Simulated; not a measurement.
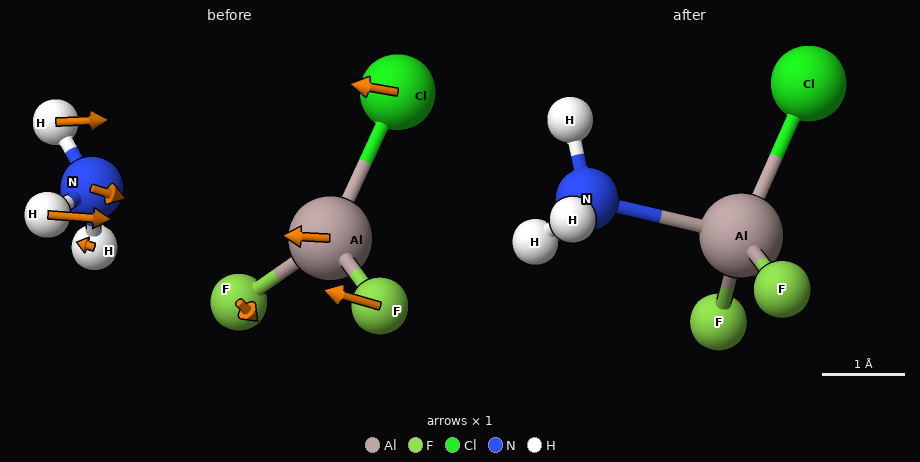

The structure of AlNH3ClF2 before (left) and after (right) a relaxation, at one scale. The orange arrows give the displacements, at their true length.

Style: ball-and-stick. Shown from a free direction.

The run was meant to prepare an end point of a later path (reaction) calculation, from a guessed geometry; whether the relaxed structure still is that end point isn't judged here.

The calculation used RHF/def2-SVP. (no spin polarisation; force threshold 0.03 eV/Å; at most 50 steps)

What changed between the two?

Answer. The largest move after the best rigid fit is that of an H atom, 0.81 Å. By element the largest moves are H 0.81 Å, F 0.77 Å, Cl 0.63 Å, Al 0.61 Å, N 0.50 Å. Near-neighbour distances that change, for instance: Al–N 3.095 → 2.015 Å, Al–Cl 2.077 → 2.117 Å, Al–F 1.636 → 1.659 Å, H–N 1.031 → 1.010 Å. New bonds form, among them: Al–N (3.10 → 2.01 Å). Bond angles that change, for instance: F–Al–Cl 120.9° → 116.8°. The energy falls by 1.415 eV in 11 geometry steps. Largest force component: 1.3 eV/Å at the start, 0.022 eV/Å at the end.

Limits of the set-up: Hartree-Fock leaves out electron correlation.

Run time: the run behind this (8 atoms in its input) took 27 s of wall time on one thread of Arm Neoverse V1, with a peak memory of 0.17 GiB. Command: `dft run input.yaml --threads 1 --pin off --max-ram 2048MiB --backend cpu --events-out ev --progress --plain --runs-dir out`. The host was shared with other jobs. The program was a development build.
